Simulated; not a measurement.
# Calculations on C₂H₄O₂ and related structures

### Relaxation

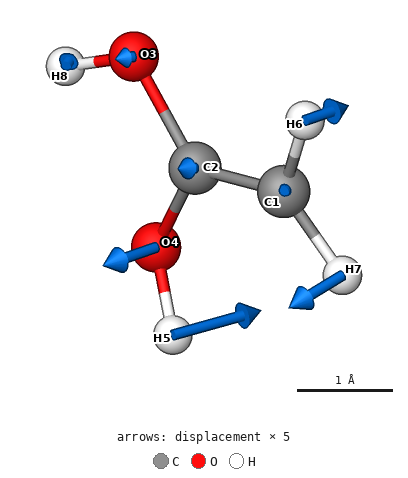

A relaxation of C₂H₄O₂. The starting structure is drawn; blue arrows show the displacements, 5 times their true length. The two geometries are superimposed by the best rigid fit.

Style: ball-and-stick. Shown from a free direction.

It is one of the separated products of a reaction.

Level of theory: RKS PBE0-D4/def2-TZVP. Set-up: force threshold 0.005 eV/Å; at most 200 steps.

> What happened in the run?

Over 9 accepted moves (11 points after the start) the energy falls by 0.048 eV. Largest force component: 0.96 eV/Å at the start, 0.00078 eV/Å at the end. The line search rejected the trial steps at points 3, 5 of the run, counted from 0. The atom that moves furthest after the best rigid fit is H5 (0.22 Å). By element the largest moves are H 0.22 Å, O 0.15 Å, C 0.06 Å. Near-neighbour distances that change, for instance: O4–H5 0.979 → 0.961 Å, C2–O4 1.340 → 1.354 Å, C1–C2 1.338 → 1.330 Å. Among other motions, groups turn about C2–O4 by about 25°.

### Relaxation

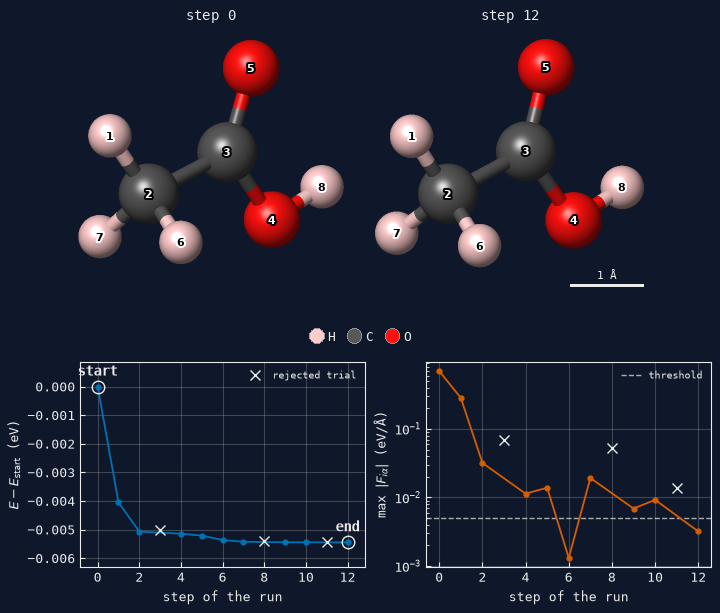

First and last geometry of a relaxation of C₂H₄O₂, with the history of the run. A ball-and-stick model, seen from a free direction.



The calculation used RKS PBE0-D4/def2-TZVP.

Input file:
```yaml
crystal:
  periodic: [false, false, false]
  atoms:
    - {symbol: H, position_ang: [1.219506, 0.510005, 0.022226]}
    - {symbol: C, position_ang: [0.421405, 0.986309, -0.542749]}
    - {symbol: C, position_ang: [-0.828972, 0.179713, -0.440024]}
    - {symbol: O, position_ang: [-1.810666, 0.657361, -1.214899]}
    - {symbol: O, position_ang: [-0.990686, -0.796012, 0.252930]}
    - {symbol: H, position_ang: [0.231121, 1.987000, -0.148073]}
    - {symbol: H, position_ang: [0.701383, 1.100396, -1.591173]}
    - {symbol: H, position_ang: [-2.579730, 0.086002, -1.077567]}
basis:
  gaussian: {orbitals: def2-TZVP}
hamiltonian: {xc: pbe0, dispersion: d4}
relax: {f_tol: 0.005, max_steps: 200}
```

Launched with:
```bash
dft run in.yaml --threads 4 --pin off --events-out ev --progress --plain --max-ram 9574MiB
```

Did the run converge, and what did it change?

It converged. O5 moves most after the best rigid fit: 0.077 Å. By element the largest moves are O 0.077 Å, H 0.057 Å, C 0.013 Å. Near-neighbour distances that change, for instance: C3–O4 1.339 → 1.346 Å, C3–O5 1.208 → 1.200 Å. After 9 accepted moves (12 points after the start) the energy has fallen by 0.005 eV. The largest force component goes from 0.7 to 0.0032 eV/Å. The line search rejected the trial steps at points 3, 8, 11 of the run, counted from 0. The forces were under the threshold at step 6 (counted from 0), but the run went on from there.

### Reaction

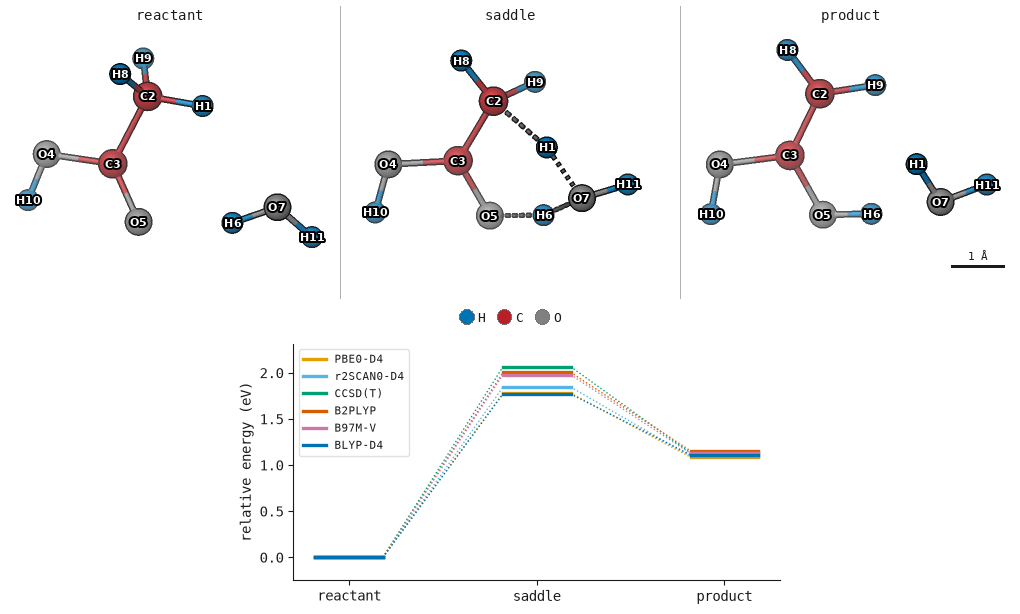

A reaction step of C2H6O3, with its energy diagram. Style: ball-and-stick. Shown from a free direction. Dashed sticks mark bonds that form or break.

Stationary points at PBE0-D4/def2-TZVP, single-point energies with PBE0-D4, r2SCAN0-D4, CCSD(T), B2PLYP, B97M-V, BLYP-D4 (def2-TZVPP where no basis is named). The energies are electronic, without zero-point or thermal terms, and both ends are the minima reached downhill from the saddle, with any fragments still in contact.

**Describe the step and its energetics.**

From the reactant over the saddle to the product, bonds form: H1–O7 (2.43 → 1.17 → 0.97 Å), O5–H6 (1.91 → 1.21 → 0.98 Å). Bonds break: H1–C2 (1.09 → 1.51 → 2.63 Å), H6–O7 (0.97 → 1.21 → 1.79 Å). The saddle has one imaginary mode, 1641i cm⁻¹. With PBE0-D4 the barrier is 1.78 eV from the reactant and 0.70 eV from the product, and the product lies 1.09 eV above the reactant.

```tsv
level	barrier from the reactant (eV)	barrier from the product (eV)	the product less the reactant (eV)
PBE0-D4	1.78	0.70	1.09
r2SCAN0-D4	1.85	0.75	1.10
CCSD(T)	2.07	0.94	1.13
B2PLYP	2.01	0.85	1.15
B97M-V	1.98	0.85	1.13
BLYP-D4	1.77	0.66	1.11
```

Timing: 23 timed runs behind this (inputs of 8 to 11 atoms) took 1.7 s to 2.5 min of wall time each (median 6 s), on 4 threads of Intel Xeon Platinum 8259CL. For example: BLYP-D4/def2-TZVPP (3 runs, 11 atoms), 1.7 to 1.8 s each; PBE0-D4/def2-TZVPP (3 runs, 11 atoms), 2.5 to 3.4 s each; r2SCAN0-D4/def2-TZVPP (3 runs, 11 atoms), 3 to 4.7 s each; PBE0-D4/def2-TZVP relaxation (2 runs, 8 atoms), 18 to 23 s each; CCSD(T)/def2-TZVPP (3 runs, 11 atoms), 1.7 to 1.9 min each; PBE0-D4/def2-TZVP vibrational analysis (3 runs, 11 atoms), 2.4 to 2.5 min each. The times give a sense of scale, and aren't a controlled comparison. The hosts were shared, so the times are rough. The program was a development build.
